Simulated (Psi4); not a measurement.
Single-point calculation of HBr

- system: HBr, SMILES Br
- method: CCSD/aug-cc-pVDZ, RHF (Psi4 1.11)

The geometry comes from this level: GFN2-xTB.

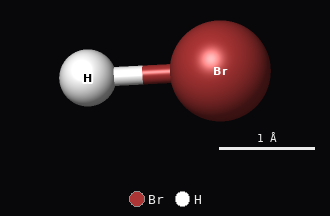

**Figure 1.** The structure as given in the input (ball-and-stick view, seen at a tilt). Bond lengths as drawn: Br–H 1.40 Å.

The input (run.py):
```python
import psi4

psi4.set_memory(1600000000)
psi4.set_num_threads(1)
psi4.set_output_file('output.dat', False)

m = psi4.geometry("""
Br    -0.594900     0.214950    -0.300840
H      0.594900    -0.214950     0.300840
symmetry c1
""")

psi4.set_options({
    'basis': 'aug-cc-pVDZ',
    'scf_type': 'pk',
    'num_frozen_docc': 9,
    'guess': 'core',
})

E, wfn = psi4.energy("ccsd", molecule=m, return_wfn=True)
print(f'ccsd energy: {E:.10f} Eh')
```

Launched with:
```bash
python run.py
```

Log:
```
Psi4 1.11 release

   => Loading Basis Set <=

    Name: AUG-CC-PVDZ
    Role: ORBITAL
    Keyword: BASIS

         ---------------------------------------------------------
                                   SCF
                              RHF Reference
                        1 Threads,   1525 MiB Core
         ---------------------------------------------------------

  ==> Geometry <==

    Molecular point group: c1
    Full point group: C_inf_v

    Geometry (in Angstrom), charge = 0, multiplicity = 1:

       Center              X                  Y                   Z               Mass
    ------------   -----------------  -----------------  -----------------  -----------------
         BR          -0.000000000000    -0.000000000000    -0.017664292169    78.918337600000
         H            0.000000000000     0.000000000000     1.383212887458     1.007825032230

  Running in c1 symmetry.

  Rotational constants: A = ************  B =      8.63222  C =      8.63222 [cm^-1]
  Rotational constants: A = ************  B = 258787.30682  C = 258787.30682 [MHz]
  Nuclear repulsion =   13.221146466516117

  Charge       = 0
  Multiplicity = 1
  Electrons    = 36
  Nalpha       = 18
  Nbeta        = 18

  ==> Algorithm <==

  SCF Algorithm Type is PK.
  DIIS enabled.
  MOM disabled.
  Fractional occupation disabled.
  Guess Type is CORE.
  Energy threshold   = 1.00e-08
  Density threshold  = 1.00e-08
  Integral threshold = 1.00e-12

  ==> Primary Basis <==

  Basis Set: AUG-CC-PVDZ
    Blend: AUG-CC-PVDZ
    Number of shells: 19
    Number of basis functions: 45
    Number of Cartesian functions: 48
    Spherical Harmonics?: true
    Max angular momentum: 2

  ==> Integral Setup <==

  Using in-core PK algorithm.
   Calculation information:
      Number of atoms:                   2
      Number of AO shells:              19
      Number of primitives:            100
      Number of atomic orbitals:        48
      Number of basis functions:        45

      Integral cutoff                 1.00e-12
      Number of threads:                 1

  Performing in-core PK
  Using 1072260 doubles for integral storage.
  We computed 18145 shell quartets total.
  Whereas there are 18145 unique shell quartets.

  ==> DiskJK: Disk-Based J/K Matrices <==

    J tasked:                  Yes
    K tasked:                  Yes
    wK tasked:                  No
    Memory [MiB]:             1144
    Schwarz Cutoff:          1E-12

  Minimum eigenvalue in the overlap matrix is 1.6274960537E-03.
  Reciprocal condition number of the overlap matrix is 3.9371017015E-04.
    Using symmetric orthogonalization.

  ==> Pre-Iterations <==

  SCF Guess: Core (One-Electron) Hamiltonian.

   -------------------------------------------------------
    Irrep   Nso     Nmo     Nalpha   Nbeta   Ndocc  Nsocc
   -------------------------------------------------------
     A         45      45      18      18      18       0
   -------------------------------------------------------
    Total      45      45      18      18      18       0
   -------------------------------------------------------

  ==> Iterations <==

                        Total Energy        Delta E     RMS |[F,P]|

   @RHF iter   1: -2566.34817166666926   -2.56635e+03   6.25101e-02 DIIS/ADIIS
   @RHF iter   2: -2569.43007356791713   -3.08190e+00   4.40920e-02 DIIS/ADIIS
   @RHF iter   3: -2572.62673890208907   -3.19667e+00   1.65928e-02 DIIS/ADIIS
   @RHF iter   4: -2572.96853669689426   -3.41798e-01   1.98715e-03 DIIS/ADIIS
   @RHF iter   5: -2572.97334374751608   -4.80705e-03   5.65974e-04 DIIS/ADIIS
   @RHF iter   6: -2572.97368817500728   -3.44427e-04   1.56331e-04 DIIS/ADIIS
   @RHF iter   7: -2572.97373131106451   -4.31361e-05   2.00469e-05 DIIS
   @RHF iter   8: -2572.97373251815770   -1.20709e-06   3.63760e-06 DIIS
   @RHF iter   9: -2572.97373256596575   -4.78080e-08   6.13926e-07 DIIS
   @RHF iter  10: -2572.97373256691935   -9.53605e-10   7.73215e-08 DIIS
   @RHF iter  11: -2572.97373256693891   -1.95541e-11   1.50807e-08 DIIS
   @RHF iter  12: -2572.97373256694254   -3.63798e-12   9.14352e-10 DIIS
  Energy and wave function converged.

  ==> Post-Iterations <==

    Orbital Energies [Eh]
    ---------------------

    Doubly Occupied:

       1A   -490.084255     2A    -65.220680     3A    -58.577463
       4A    -58.576234     5A    -58.576234     6A     -9.871861
       7A     -7.484901     8A     -7.476500     9A     -7.476500
      10A     -3.222293    11A     -3.217719    12A     -3.217719
      13A     -3.208254    14A     -3.208254    15A     -1.039930
      16A     -0.586949    17A     -0.435786    18A     -0.435786

    Virtual:

      19A      0.035385    20A      0.109198    21A      0.125292
      22A      0.125292    23A      0.164414    24A      0.197607
      25A      0.299550    26A      0.299550    27A      0.400003
      28A      0.400003    29A      0.456134    30A      0.545795
      31A      0.545795    32A      0.568820    33A      0.826447
      34A      0.866978    35A      0.866978    36A      0.901051
      37A      1.197820    38A      1.197820    39A      1.200350
      40A      1.200350    41A      1.326954    42A      1.439093
      43A      1.822387    44A      1.822387    45A      2.270780

    Final Occupation by Irrep:
              A
    DOCC [    18 ]
    NA   [    18 ]
    NB   [    18 ]

  @RHF Final Energy: -2572.97373256694254

   => Energetics <=

    Nuclear Repulsion Energy =             13.2211464665161174
    One-Electron Energy =               -3608.5551226598208814
    Two-Electron Energy =                1022.3602436263621485
    Total Energy =                      -2572.9737325669425445

Computation Completed

Properties will be evaluated at   0.000000,   0.000000,   0.000000 [a0]

Properties computed using the SCF density matrix

 Multipole Moments:

 ------------------------------------------------------------------------------------
     Multipole            Electronic (a.u.)      Nuclear  (a.u.)        Total (a.u.)
 ------------------------------------------------------------------------------------

 L = 1.  Multiply by 2.5417464519 to convert [e a0] to [Debye]
 Dipole X            :         -0.0000000            0.0000000           -0.0000000
 Dipole Y            :         -0.0000000            0.0000000           -0.0000000
 Dipole Z            :         -1.0587552            1.4455699            0.3868148
 Magnitude           :                                                    0.3868148

 ------------------------------------------------------------------------------------

	total time  =          2 seconds =       0.03 minutes
 MINTS: Wrapper to libmints.

   Calculation information:
      Number of threads:                 1
      Number of atoms:                   2
      Number of AO shells:              19
      Number of SO shells:              19
      Number of primitives:            100
      Number of atomic orbitals:        48
      Number of basis functions:        45

      Number of irreps:                  1
      Integral cutoff                 1.00e-12
      Number of functions per irrep: [  45 ]

 OEINTS: Overlap, kinetic, potential, dipole, and quadrupole integrals
         stored in file 35.

      Computing two-electron integrals...done
      Computed 105693 non-zero two-electron integrals.
        Stored in file 33.

	Wfn Parameters:
	--------------------
	Wavefunction         = CCSD
	Number of irreps     = 1
	Number of MOs        = 45
	Number of active MOs = 36
	AO-Basis             = NONE
	Semicanonical        = false
	Reference            = RHF
	Print Level          = 1

	IRREP	# MOs	# FZDC	# DOCC	# SOCC	# VIRT	# FZVR
	-----	-----	------	------	------	------	------
	 A	   45	    9	    9	    0	    27	    0
	Transforming integrals...
	IWL integrals will be deleted.
	(OO|OO)...
	Presorting SO-basis two-electron integrals.
	Sorting File: SO Ints (nn|nn) nbuckets = 1
	Constructing frozen core operators
	Starting first half-transformation.
	Sorting half-transformed integrals.
	First half integral transformation complete.
	Starting second half-transformation.
	Two-electron integral transformation complete.
	(OO|OV)...
	Starting second half-transformation.
	Two-electron integral transformation complete.
	(OO|VV)...
	Starting second half-transformation.
	Two-electron integral transformation complete.
	(OV|OO)...
	Starting first half-transformation.
	Sorting half-transformed integrals.
	First half integral transformation complete.
	Starting second half-transformation.
	Two-electron integral transformation complete.
	(OV|OV)...
	Starting second half-transformation.
	Two-electron integral transformation complete.
	(OV|VV)...
	Starting second half-transformation.
	Two-electron integral transformation complete.
	(VV|OO)...
	Starting first half-transformation.
	Sorting half-transformed integrals.
	First half integral transformation complete.
	Starting second half-transformation.
	Two-electron integral transformation complete.
	(VV|OV)...
	Starting second half-transformation.
	Two-electron integral transformation complete.
	(VV|VV)...
	Starting second half-transformation.
	Two-electron integral transformation complete.
	Frozen core energy     =  -2423.80346590690124

	Size of irrep 0 of <ab|cd> integrals:      0.531 (MW) /      4.252 (MB)
	Total:                                     0.531 (MW) /      4.252 (MB)

	Size of irrep 0 of <ia|bc> integrals:      0.177 (MW) /      1.417 (MB)
	Total:                                     0.177 (MW) /      1.417 (MB)

	Size of irrep 0 of tijab amplitudes:       0.059 (MW) /      0.472 (MB)
	Total:                                     0.059 (MW) /      0.472 (MB)

	Nuclear Rep. energy          =     13.22114646651612
	SCF energy                   =  -2572.97373256694254
	One-electron energy          =   -287.63744786085005
	Two-electron energy          =    125.24603473429488
	Reference energy             =  -2572.97373256694027

	total time  =          1 seconds =       0.02 minutes
            **************************
            *                        *
            *        CCENERGY        *
            *                        *
            **************************

    Nuclear Rep. energy (wfn)     =   13.221146466516117
    SCF energy          (wfn)     = -2572.973732566942545
    Reference energy    (file100) = -2572.973732566940271

    Input parameters:
    -----------------
    Wave function   =     CCSD
    Reference wfn   =     RHF
    Brueckner       =     No
    Memory (Mbytes) =     1600.0
    Maxiter         =     50
    R_Convergence   =     1.0e-07
    E_Convergence   =     1.0e-06
    Restart         =     Yes
    DIIS            =     Yes
    AO Basis        =     NONE
    ABCD            =     NEW
    Cache Level     =     2
    Cache Type      =     LOW
    Print Level     =     1
    Num. of threads =     1
    # Amps to Print =     10
    Print MP2 Amps? =     No
    Analyze T2 Amps =     No
    Print Pair Ener =     No
    Local CC        =     No
    SCS-MP2         =     False
    SCSN-MP2        =     False
    SCS-CCSD        =     False

MP2 correlation energy -0.1507329724276170
                Solving CC Amplitude Equations
                ------------------------------
  Iter             Energy              RMS        T1Diag      D1Diag    New D1Diag    D2Diag
  ----     ---------------------    ---------   ----------  ----------  ----------   --------
     0        -0.150732972427617    0.000e+00    0.000000    0.000000    0.000000    0.118574
     1        -0.160918119570254    3.463e-02    0.003729    0.009809    0.009809    0.133028
     2        -0.164520120859535    1.082e-02    0.004616    0.012895    0.012895    0.140249
     3        -0.164690234396679    2.404e-03    0.004976    0.013828    0.013828    0.141564
     4        -0.164695232087490    5.855e-04    0.005026    0.013984    0.013984    0.141900
     5        -0.164693803160385    1.214e-04    0.005037    0.014005    0.014005    0.141940
     6        -0.164692760333277    3.151e-05    0.005039    0.014009    0.014009    0.141948
     7        -0.164693063081501    8.299e-06    0.005040    0.014010    0.014010    0.141950
     8        -0.164693077367782    1.948e-06    0.005040    0.014010    0.014010    0.141951
     9        -0.164693046266498    4.932e-07    0.005040    0.014010    0.014010    0.141951
    10        -0.164693050296558    1.332e-07    0.005040    0.014010    0.014010    0.141951
    11        -0.164693051723908    3.699e-08    0.005040    0.014010    0.014010    0.141951

    Iterations converged.

    Largest TIA Amplitudes:
              7   7         0.0078273296
              8   6        -0.0078273296
              6  10        -0.0077201991
              6  22        -0.0072876660
              7   2         0.0056513371
              8   3         0.0056513371
              6  14        -0.0047856928
              6  23         0.0036153887
              6   5        -0.0034631382
              7  15        -0.0033845565

    Largest TIjAb Amplitudes:
      6   6   4   4        -0.0616623910
      6   6   4  14        -0.0300586793
      6   6  14   4        -0.0300586793
      7   7   8   8        -0.0299156468
      8   8   9   9        -0.0299156468
      7   7   9   9        -0.0299156468
      8   8   8   8        -0.0299156468
      7   7  15  15        -0.0251042804
      8   8  16  16        -0.0251042804
      6   6  14  14        -0.0237033007

    SCF energy       (wfn)                    = -2572.973732566942545
    Reference energy (file100)                = -2572.973732566940271

    Opposite-spin MP2 correlation energy      =   -0.110249261103495
    Same-spin MP2 correlation energy          =   -0.040483711324122
    Singles MP2 correlation energy            =   -0.000000000000000
    MP2 correlation energy                    =   -0.150732972427617
      * MP2 total energy                      = -2573.124465539367975

    Opposite-spin CCSD correlation energy     =   -0.125676467850891
    Same-spin CCSD correlation energy         =   -0.039016583873017
    Singles CCSD correlation energy           =    0.000000000000000
    CCSD correlation energy                   =   -0.164693051723908
      * CCSD total energy                     = -2573.138425618664314
```

Standard output:
```
ccsd energy: -2573.1384256187 Eh
```

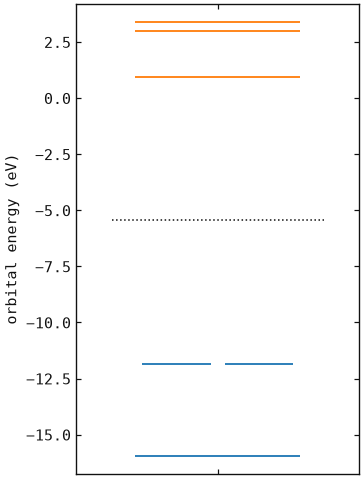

**Figure 2.** Orbital energies near the frontier (SCF reference); the dotted line parts filled from empty levels, and levels within 0.02 eV of each other stand side by side. Highest filled −11.86 eV, lowest empty 0.96 eV, 12.82 eV apart.

Summary:

```json
{"quantity": "outcome", "value": "converged"}
{"quantity": "total energy", "value": "−2573.138426 hartree"}
{"quantity": "SCF energy", "value": "−2572.973733 hartree"}
{"quantity": "MP2 energy", "value": "−2573.124466 hartree"}
{"quantity": "CCSD energy", "value": "−2573.138426 hartree"}
{"quantity": "correlation energy", "value": "−0.164693 hartree"}
{"quantity": "basis functions", "value": "45"}
{"quantity": "T1 diagnostic", "value": "0.005"}
{"quantity": "HOMO of the SCF reference", "value": "−11.86 eV"}
{"quantity": "LUMO of the SCF reference", "value": "0.96 eV"}
{"quantity": "hardware", "value": "1 thread of Intel Xeon (Granite Rapids), 192 GiB of memory available, shared host"}
{"quantity": "wall time", "value": "3.9 s"}
{"quantity": "peak memory", "value": "0.37 GiB"}
```
